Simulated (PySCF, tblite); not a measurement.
# C2H2BrF: protonation

Wanted: protonation for C2H2BrF (`F/C=C/Br`).

Programs: tblite 0.8.0 and PySCF 2.14.0, with routines of our own; each step states its level. All values are computed. Atoms count from 0.

### 1 The starting structure

6 atoms, charge 0, multiplicity 1; geometry from: start built from the parent or by distance geometry.

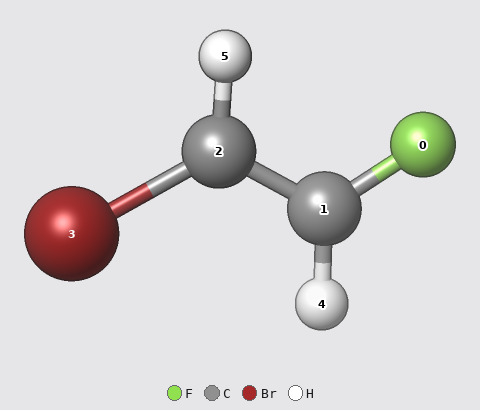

The starting geometry (fluorine green, carbon grey, bromine red, hydrogen white).

### 2 Geometry optimisation with GFN2-xTB

The job: settings as JSON, then the geometry in Å.

```
{"job": {"kind": "relax", "xc": "GFN2-xTB", "basis": "xTB"}, "charge": 0, "multiplicity": 1}
F     -1.775400     0.423800     0.006500
C     -0.676200    -0.292600    -0.023100
C      0.511200     0.364000     0.004700
Br     2.154400    -0.556300    -0.035300
H     -0.661200    -1.381900     0.000900
H      0.453600     1.447000     0.003200
```

Launch:

```bash
OMP_NUM_THREADS=1 python redox_run.py task.json out
```

One launch serves the whole session: the jobs run in the order shown.

Log:

```text
step      E/eV     max force
  0    -382.87867    3.077
  1    -382.93940    1.985
  2    -382.98028    0.687
  3    -383.00464    0.471
  4    -383.03094    0.461
  5    -383.03766    0.295
  6    -383.04272    0.248
  7    -383.04458    0.208
  8    -383.04563    0.103
  9    -383.04614    0.076
 10    -383.04650    0.063
 11    -383.04661    0.032
 12    -383.04663    0.011
 13    -383.04663    0.011
 14    -383.04665    0.020
 15    -383.04666    0.021
 16    -383.04667    0.012
 17    -383.04668    0.009
```

The steps of the relaxation:

| step | energy from step 0 (eV) | largest force (eV/Å) |
| --- | --- | --- |
| 0 | 0.0000 | 3.0769 |
| 1 | -0.0607 | 1.9850 |
| 2 | -0.1016 | 0.6868 |
| 3 | -0.1260 | 0.4715 |
| 4 | -0.1523 | 0.4611 |
| 5 | -0.1590 | 0.2948 |
| 6 | -0.1640 | 0.2481 |
| 7 | -0.1659 | 0.2078 |
| 8 | -0.1670 | 0.1029 |
| 9 | -0.1675 | 0.0764 |
| 10 | -0.1678 | 0.0632 |
| 11 | -0.1679 | 0.0321 |
| 12 | -0.1680 | 0.0107 |
| 13 | -0.1680 | 0.0106 |
| 14 | -0.1680 | 0.0199 |
| 15 | -0.1680 | 0.0206 |
| 16 | -0.1680 | 0.0121 |
| 17 | -0.1680 | 0.0088 |

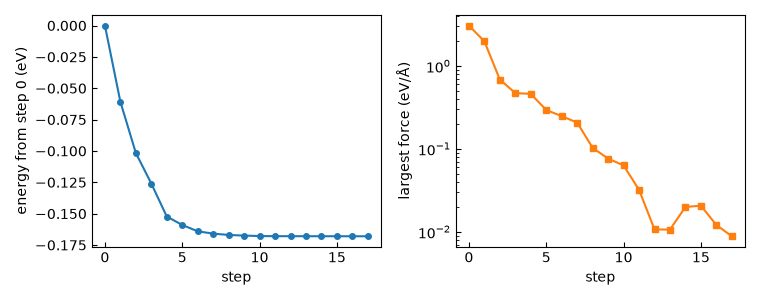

Energy and force, step by step.

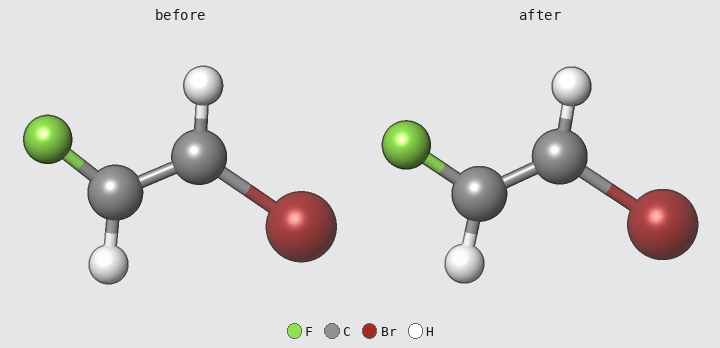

Before and after, at one scale.

Close pairs (by a distance rule), those that changed most:

| bond | before (Å) | after (Å) | change (Å) |
| --- | --- | --- | --- |
| C1–C2 | 1.357 | 1.321 | -0.036 |
| F0–C1 | 1.312 | 1.336 | +0.024 |
| C1–H4 | 1.090 | 1.080 | -0.009 |
| C2–Br3 | 1.884 | 1.874 | -0.009 |
| C2–H5 | 1.085 | 1.078 | -0.007 |

The final coordinates are the input of the step that follows.

### 3 Infrared spectrum with GFN2-xTB

The job: settings as JSON, then the geometry in Å.

```
{"job": {"kind": "ir", "xc": "GFN2-xTB", "basis": "xTB"}, "charge": 0, "multiplicity": 1}
F     -1.811072     0.346695     0.008789
C     -0.639081    -0.294349    -0.004369
C      0.497788     0.377944    -0.008091
Br     2.147900    -0.510975    -0.027936
H     -0.744913    -1.369424    -0.011337
H      0.555623     1.454089    -0.000204
```

Log:

```text
mode    cm-1     km/mol
  1     226.2     12.11
  2     244.0     12.55
  3     357.3     11.61
  4     683.6      3.64
  5     754.5      6.96
  6     951.0     30.97
  7    1105.4    175.07
  8    1164.3      7.91
  9    1241.2      0.04
 10    1671.5     19.74
 11    3086.5     17.16
 12    3104.1     14.76
ZPE 87.266  H(298)-E 101.608  G(298)-E 12.695 kJ/mol  S 298.22 J/(mol K)
```

Which atoms move in the most intense modes:

| cm⁻¹ | km/mol | atoms |
| --- | --- | --- |
| 226 | 12.1 | C2 35 %, C1 23 %, F0 20 %, Br3 11 % |
| 244 | 12.6 | C2 31 %, C1 29 %, F0 29 % |
| 357 | 11.6 | F0 50 %, Br3 25 %, C1 19 % |
| 951 | 31.0 | H4 48 %, H5 44 % |
| 1105 | 175.1 | C1 43 %, F0 37 % |
| 1672 | 19.7 | C1 53 %, C2 43 % |
| 3086 | 17.2 | H4 87 % |
| 3104 | 14.8 | H5 87 % |

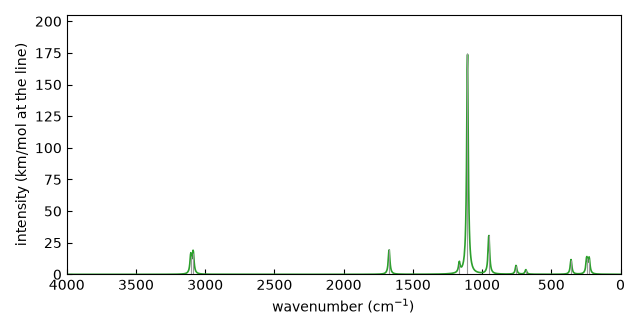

The infrared spectrum from these modes, unscaled. Lines are broadened to a width of 14 cm⁻¹ (Lorentzian).

### 4 Relaxing the molecule at PBE0-D3(BJ)/def2-SVPD

Settings changed since step 3:

```diff
@@ -1,2 +1,2 @@
-{"job": {"kind": "ir", "xc": "GFN2-xTB", "basis": "xTB"}, "charge": 0, "multiplicity": 1}
+{"job": {"xc": "PBE0", "basis": "def2-SVPD", "d3": "d3bj", "grid": 1, "kind": "geom"}, "charge": 0, "multiplicity": 1}
 F     -1.811072     0.346695     0.008789
```

Log:

```text
step   0  E = -2750.46088291  max force = 0.008999
step   1  E = -2750.46113055  max force = 0.001487
step   2  E = -2750.46113762  max force = 0.000207
optimisation converged
```

Run time: 29 s. Hardware: 1 thread of Intel Xeon at 2.50GHz, shared host; peak memory 0.44 GiB.

Step by step:

| step | energy from step 0 (eV) | largest force component (eV/Å) |
| --- | --- | --- |
| 0 | 0.0000 | 0.4627 |
| 1 | -0.0067 | 0.0765 |
| 2 | -0.0069 | 0.0106 |

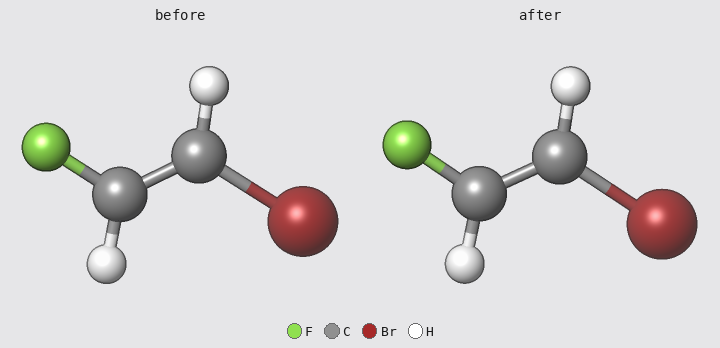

Before and after, at one scale.

Distances of close pairs at the start and the end, largest changes first:

| bond | before (Å) | after (Å) | change (Å) |
| --- | --- | --- | --- |
| C2–H5 | 1.078 | 1.090 | +0.012 |
| C1–H4 | 1.080 | 1.091 | +0.011 |
| C1–C2 | 1.321 | 1.328 | +0.007 |
| F0–C1 | 1.336 | 1.333 | -0.002 |
| C2–Br3 | 1.874 | 1.873 | -0.001 |

The end geometry stands in the next job.

| at the end point | value |
| --- | --- |
| point group (found at 0.08 Å tolerance) | Cs |
| rotational constants (GHz, main isotopes) | 52.718, 1.660, 1.610 |
| dipole moment (D) | 0.19 |

### 5 Single point (C2H2BrF): B3LYP-D3(BJ)/def2-TZVP

Geometry: PBE0-D3(BJ)/def2-SVPD.

The job: settings as JSON, then the geometry in Å.

```
{"job": {"kind": "sp", "xc": "B3LYP", "basis": "def2-TZVP", "d3": "d3bj", "grid": 2}, "charge": 0, "multiplicity": 1}
F     -1.801392     0.388995     0.028705
C     -0.649089    -0.281464     0.000718
C      0.510907     0.365135    -0.011849
Br     2.141559    -0.556422    -0.051215
H     -0.772840    -1.365467    -0.009158
H      0.579294     1.452860    -0.001249
```

Log:

```text
coarse grid: 27936 points
cycle   1  E = -2751.4556054883  dE = -6.031e-01  |g| = 5.162e-01  |ddm| = 2.102e+00
cycle   2  E = -2751.4246195626  dE =  3.099e-02  |g| = 6.823e-01  |ddm| = 6.756e-01
cycle   3  E = -2751.4860304617  dE = -6.141e-02  |g| = 1.184e-01  |ddm| = 4.736e-01
cycle   4  E = -2751.4879144591  dE = -1.884e-03  |g| = 2.093e-02  |ddm| = 7.179e-02
cycle   5  E = -2751.4879471356  dE = -3.268e-05  |g| = 1.431e-02  |ddm| = 2.063e-02
cycle   6  E = -2751.4879971153  dE = -4.998e-05  |g| = 2.663e-03  |ddm| = 1.018e-02
cycle   7  E = -2751.4879985612  dE = -1.446e-06  |g| = 7.284e-04  |ddm| = 2.744e-03
final grid: 57840 points
cycle   8  E = -2751.4880103415  dE =  1.785e-07  |g| = 1.139e-03  |ddm| = 1.891e-03
cycle   9  E = -2751.4880098390  dE =  5.025e-07  |g| = 1.824e-03  |ddm| = 2.436e-03
cycle  10  E = -2751.4880106709  dE = -8.318e-07  |g| = 1.751e-04  |ddm| = 1.467e-03
cycle  11  E = -2751.4880106786  dE = -7.705e-09  |g| = 1.532e-05  |ddm| = 1.184e-04
converged SCF energy = -2751.4880106786
```

It took 9 s on 1 thread of Intel Xeon at 2.50GHz, shared host; peak memory 0.56 GiB.

### 6 Optimising the geometry with GFN2-xTB

This step treats C2H3BrF+, `FCC=[Br+]`.

The job: settings as JSON, then the geometry in Å.

```
{"job": {"kind": "relax", "xc": "GFN2-xTB", "basis": "xTB"}, "charge": 1, "multiplicity": 1}
F     -1.785100     0.382900     0.023400
C     -0.659800    -0.272800    -0.022300
C      0.528400     0.357500    -0.008700
Br     2.139100    -0.541800    -0.071800
H     -0.776100    -1.369300     0.002200
H      0.568300     1.451100    -0.010000
H     -0.543700    -0.221000    -1.063700
```

Log:

```text
step      E/eV     max force
  0    -381.66505    4.112
  1    -382.00102    2.052
  2    -382.14801    1.606
  3    -382.32408    1.057
  4    -382.37789    0.928
  5    -382.43257    0.626
  6    -382.46180    0.608
  7    -382.48542    0.559
  8    -382.51824    0.587
  9    -382.55475    0.618
 10    -382.58205    0.456
 11    -382.59651    0.368
 12    -382.60338    0.275
 13    -382.60807    0.263
 14    -382.61175    0.205
 15    -382.61367    0.114
 16    -382.61501    0.116
 17    -382.61681    0.190
 18    -382.62052    0.317
 19    -382.62742    0.406
 20    -382.63536    0.356
 21    -382.63919    0.191
 22    -382.64189    0.140
 23    -382.64369    0.134
 24    -382.64525    0.151
 25    -382.64698    0.128
 26    -382.64791    0.067
 27    -382.64823    0.038
 28    -382.64831    0.031
 29    -382.64834    0.012
 30    -382.64835    0.009
```

Step by step:

| step | energy from step 0 (eV) | largest force (eV/Å) |
| --- | --- | --- |
| 0 | 0.0000 | 4.1124 |
| 1 | -0.3360 | 2.0520 |
| 2 | -0.4830 | 1.6063 |
| 3 | -0.6590 | 1.0571 |
| 4 | -0.7128 | 0.9276 |
| 5 | -0.7675 | 0.6263 |
| 6 | -0.7967 | 0.6077 |
| 7 | -0.8204 | 0.5594 |
| 8 | -0.8532 | 0.5866 |
| 9 | -0.8897 | 0.6178 |
| 10 | -0.9170 | 0.4561 |
| 11 | -0.9315 | 0.3677 |
| 12 | -0.9383 | 0.2752 |
| 13 | -0.9430 | 0.2635 |
| 14 | -0.9467 | 0.2051 |
| 15 | -0.9486 | 0.1144 |
| 16 | -0.9500 | 0.1160 |
| 17 | -0.9518 | 0.1899 |
| 18 | -0.9555 | 0.3167 |
| 19 | -0.9624 | 0.4061 |
| 20 | -0.9703 | 0.3560 |
| 21 | -0.9741 | 0.1910 |
| 22 | -0.9768 | 0.1400 |
| 23 | -0.9786 | 0.1341 |
| 24 | -0.9802 | 0.1505 |
| 25 | -0.9819 | 0.1285 |
| 26 | -0.9829 | 0.0673 |
| 27 | -0.9832 | 0.0383 |
| 28 | -0.9833 | 0.0309 |
| 29 | -0.9833 | 0.0116 |
| 30 | -0.9833 | 0.0088 |

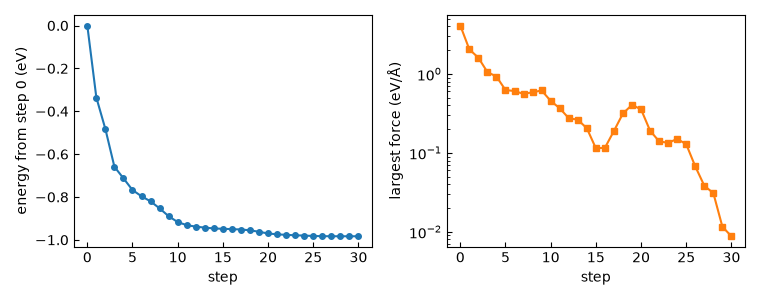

Energy and force, step by step.

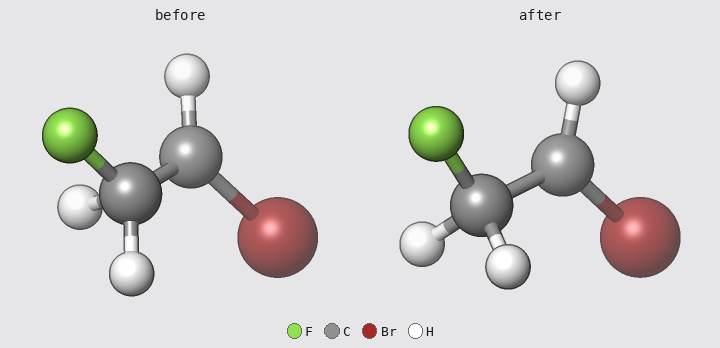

The geometry before (left) and after (right).

Close pairs (by a distance rule), those that changed most:

| bond | before (Å) | after (Å) | change (Å) |
| --- | --- | --- | --- |
| C1–C2 | 1.345 | 1.442 | +0.097 |
| C1–H6 | 1.049 | 1.114 | +0.065 |
| C2–Br3 | 1.846 | 1.791 | -0.054 |
| F0–C1 | 1.303 | 1.339 | +0.036 |
| C1–H4 | 1.103 | 1.115 | +0.012 |
| C2–H5 | 1.094 | 1.096 | +0.002 |

The end geometry stands in the next job.

### 7 Infrared spectrum with GFN2-xTB

The job: settings as JSON, then the geometry in Å.

```
{"job": {"kind": "ir", "xc": "GFN2-xTB", "basis": "xTB"}, "charge": 1, "multiplicity": 1}
F     -1.705016     0.531069    -0.029897
C     -0.661260    -0.265645    -0.292418
C      0.599808     0.354469     0.030173
Br     2.209051    -0.402247    -0.186820
H     -0.816112    -1.226908     0.250012
H      0.569205     1.370642     0.439341
H     -0.724713    -0.574741    -1.361251
```

Log:

```text
mode    cm-1     km/mol
  1     142.7     56.38
  2     243.1     22.19
  3     354.7      1.69
  4     544.1     58.52
  5     832.0      4.98
  6     869.7      4.13
  7    1058.7      3.46
  8    1086.7    199.04
  9    1116.8     44.04
 10    1151.5     46.95
 11    1193.9    139.99
 12    1304.4      2.08
 13    2688.5     84.24
 14    2752.5    144.26
 15    2917.4     63.81
ZPE 109.200  H(298)-E 124.261  G(298)-E 33.494 kJ/mol  S 304.44 J/(mol K)
```

Which atoms move in the most intense modes:

| cm⁻¹ | km/mol | atoms |
| --- | --- | --- |
| 143 | 56.4 | C2 39 %, F0 23 %, H5 11 %, C1 10 % |
| 544 | 58.5 | H6 26 %, H4 26 %, H5 25 %, C1 18 % |
| 1087 | 199.0 | C1 47 %, F0 26 %, C2 24 % |
| 1152 | 47.0 | H6 40 %, H4 40 % |
| 1194 | 140.0 | H6 33 %, H4 33 %, H5 28 % |
| 2688 | 84.2 | H4 47 %, H6 45 % |
| 2752 | 144.3 | H6 49 %, H4 47 % |
| 2917 | 63.8 | H5 92 % |

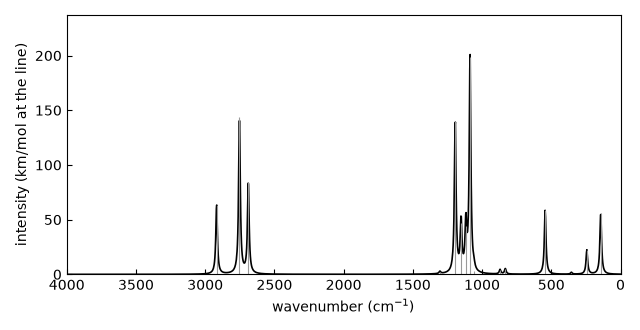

The infrared spectrum from these modes, unscaled. Lines are broadened to a width of 14 cm⁻¹ (Lorentzian).

### 8 Geometry optimisation at PBE0-D3(BJ)/def2-SVPD

This step treats C2H3BrF+, `FCC=[Br+]`.

Settings changed since step 7:

```diff
@@ -1,2 +1,2 @@
-{"job": {"kind": "ir", "xc": "GFN2-xTB", "basis": "xTB"}, "charge": 1, "multiplicity": 1}
+{"job": {"xc": "PBE0", "basis": "def2-SVPD", "d3": "d3bj", "grid": 1, "kind": "geom"}, "charge": 1, "multiplicity": 1}
 F     -1.705016     0.531069    -0.029897
```

Log:

```text
step   0  E = -2750.72445065  max force = 0.015869
step   1  E = -2750.72599181  max force = 0.004412
step   2  E = -2750.72605151  max force = 0.003111
step   3  E = -2750.72609436  max force = 0.002361
step   4  E = -2750.72611435  max force = 0.000355
step   5  E = -2750.72611586  max force = 0.000152
optimisation converged
```

It took 62 s on 1 thread of Intel Xeon at 2.50GHz, shared host; peak memory 0.55 GiB.

Along the way:

| step | energy from step 0 (eV) | largest force component (eV/Å) |
| --- | --- | --- |
| 0 | 0.0000 | 0.8160 |
| 1 | -0.0419 | 0.2269 |
| 2 | -0.0436 | 0.1600 |
| 3 | -0.0447 | 0.1214 |
| 4 | -0.0453 | 0.0183 |
| 5 | -0.0453 | 0.0078 |

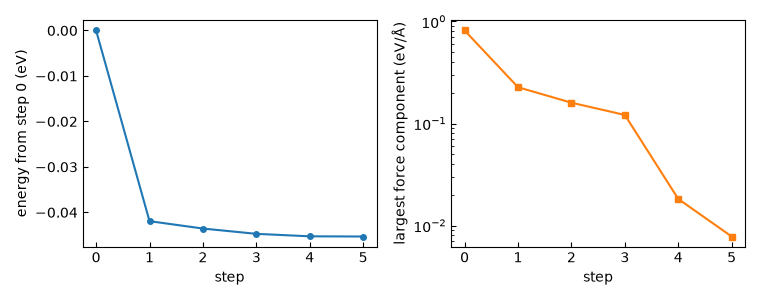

Energy and force, step by step.

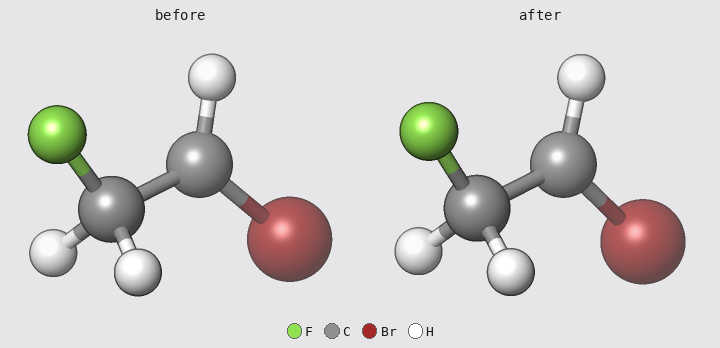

The geometry before (left) and after (right).

Distances of close pairs at the start and the end, largest changes first:

| bond | before (Å) | after (Å) | change (Å) |
| --- | --- | --- | --- |
| C2–Br3 | 1.791 | 1.767 | -0.025 |
| C1–C2 | 1.442 | 1.459 | +0.017 |
| C2–H5 | 1.096 | 1.102 | +0.006 |
| F0–C1 | 1.339 | 1.341 | +0.002 |
| C1–H4 | 1.115 | 1.116 | +0.002 |
| C1–H6 | 1.114 | 1.115 | +0.000 |

The next job starts from the end point, and lists it.

| at the end point | value |
| --- | --- |
| point group (found at 0.08 Å tolerance) | Cs |
| rotational constants (GHz, main isotopes) | 40.482, 1.675, 1.625 |

### 9 Single point (C2H3BrF+, FCC=[Br+]): B3LYP-D3(BJ)/def2-TZVP

Geometry: PBE0-D3(BJ)/def2-SVPD.

The job: settings as JSON, then the geometry in Å.

```
{"job": {"kind": "sp", "xc": "B3LYP", "basis": "def2-TZVP", "d3": "d3bj", "grid": 2}, "charge": 1, "multiplicity": 1}
F     -1.707522     0.539122     0.080463
C     -0.694745    -0.269856    -0.262630
C      0.597559     0.356749    -0.006639
Br     2.151562    -0.404614    -0.361833
H     -0.743169    -1.234429     0.296997
H      0.623252     1.364539     0.438873
H     -0.759525    -0.566679    -1.335286
```

Log:

```text
coarse grid: 30408 points
cycle   1  E = -2751.6780254185  dE = -2.175e-01  |g| = 6.697e-01  |ddm| = 2.106e+00
cycle   2  E = -2751.3810706771  dE =  2.970e-01  |g| = 1.407e+00  |ddm| = 1.157e+00
cycle   3  E = -2751.7508734344  dE = -3.698e-01  |g| = 1.953e-01  |ddm| = 8.505e-01
cycle   4  E = -2751.7556177582  dE = -4.744e-03  |g| = 4.385e-02  |ddm| = 1.304e-01
cycle   5  E = -2751.7557522777  dE = -1.345e-04  |g| = 2.475e-02  |ddm| = 4.298e-02
cycle   6  E = -2751.7559079348  dE = -1.557e-04  |g| = 6.632e-03  |ddm| = 2.351e-02
cycle   7  E = -2751.7559190084  dE = -1.107e-05  |g| = 1.194e-03  |ddm| = 5.058e-03
cycle   8  E = -2751.7559193575  dE = -3.490e-07  |g| = 3.312e-04  |ddm| = 1.163e-03
final grid: 63216 points
cycle   9  E = -2751.7559523574  dE = -3.274e-11  |g| = 4.111e-04  |ddm| = 1.091e-03
cycle  10  E = -2751.7559523294  dE =  2.798e-08  |g| = 5.432e-04  |ddm| = 6.231e-04
cycle  11  E = -2751.7559523969  dE = -6.751e-08  |g| = 3.502e-05  |ddm| = 3.393e-04
cycle  12  E = -2751.7559523972  dE = -2.929e-10  |g| = 7.992e-06  |ddm| = 3.142e-05
converged SCF energy = -2751.7559523972
```

Wall time 13 s (1 thread of Intel Xeon at 2.50GHz, shared host); peak memory 0.58 GiB.

### 10 Single point (C2H2BrF): B3LYP-D3(BJ)/def2-TZVP in acetone

Geometry: PBE0-D3(BJ)/def2-SVPD.

The job: settings as JSON, then the geometry in Å.

```
{"job": {"kind": "sp", "xc": "B3LYP", "basis": "def2-TZVP", "d3": "d3bj", "grid": 2, "solvent": "acetone"}, "charge": 0, "multiplicity": 1}
F     -1.801392     0.388995     0.028705
C     -0.649089    -0.281464     0.000718
C      0.510907     0.365135    -0.011849
Br     2.141559    -0.556422    -0.051215
H     -0.772840    -1.365467    -0.009158
H      0.579294     1.452860    -0.001249
```

Log:

```text
final grid: 57840 points
cycle   1  E = -2751.4917354585  dE = -2.988e-04  |g| = 1.205e-02  |ddm| = 1.004e-01
cycle   2  E = -2751.4917133967  dE =  2.206e-05  |g| = 1.834e-02  |ddm| = 2.074e-02
cycle   3  E = -2751.4917637301  dE = -5.033e-05  |g| = 1.522e-03  |ddm| = 1.002e-02
cycle   4  E = -2751.4917640975  dE = -3.675e-07  |g| = 8.612e-04  |ddm| = 1.978e-03
cycle   5  E = -2751.4917642449  dE = -1.474e-07  |g| = 2.855e-04  |ddm| = 7.449e-04
cycle   6  E = -2751.4917642641  dE = -1.913e-08  |g| = 9.468e-05  |ddm| = 2.674e-04
cycle   7  E = -2751.4917642654  dE = -1.322e-09  |g| = 1.564e-05  |ddm| = 6.345e-05
converged SCF energy = -2751.4917642654
```

Run time: 7.4 s. Hardware: 1 thread of Intel Xeon at 2.50GHz, shared host; peak memory 0.58 GiB.

### 11 Single point (C2H3BrF+, FCC=[Br+]): B3LYP-D3(BJ)/def2-TZVP in acetone

Geometry: PBE0-D3(BJ)/def2-SVPD.

The job: settings as JSON, then the geometry in Å.

```
{"job": {"kind": "sp", "xc": "B3LYP", "basis": "def2-TZVP", "d3": "d3bj", "grid": 2, "solvent": "acetone"}, "charge": 1, "multiplicity": 1}
F     -1.707522     0.539122     0.080463
C     -0.694745    -0.269856    -0.262630
C      0.597559     0.356749    -0.006639
Br     2.151562    -0.404614    -0.361833
H     -0.743169    -1.234429     0.296997
H      0.623252     1.364539     0.438873
H     -0.759525    -0.566679    -1.335286
```

Log:

```text
final grid: 63216 points
cycle   1  E = -2751.8557387427  dE = -7.661e-04  |g| = 5.479e-02  |ddm| = 1.744e-01
cycle   2  E = -2751.8542517350  dE =  1.487e-03  |g| = 1.005e-01  |ddm| = 9.184e-02
cycle   3  E = -2751.8563896297  dE = -2.138e-03  |g| = 7.131e-03  |ddm| = 5.926e-02
cycle   4  E = -2751.8563972498  dE = -7.620e-06  |g| = 2.672e-03  |ddm| = 6.361e-03
cycle   5  E = -2751.8563985899  dE = -1.340e-06  |g| = 6.027e-04  |ddm| = 2.019e-03
cycle   6  E = -2751.8563986556  dE = -6.565e-08  |g| = 1.619e-04  |ddm| = 4.357e-04
cycle   7  E = -2751.8563986598  dE = -4.211e-09  |g| = 4.040e-05  |ddm| = 1.191e-04
converged SCF energy = -2751.8563986598
```

Run time: 9.7 s. Hardware: 1 thread of Intel Xeon at 2.50GHz, shared host; peak memory 0.6 GiB.

(Part 1 of 4 ends here.)
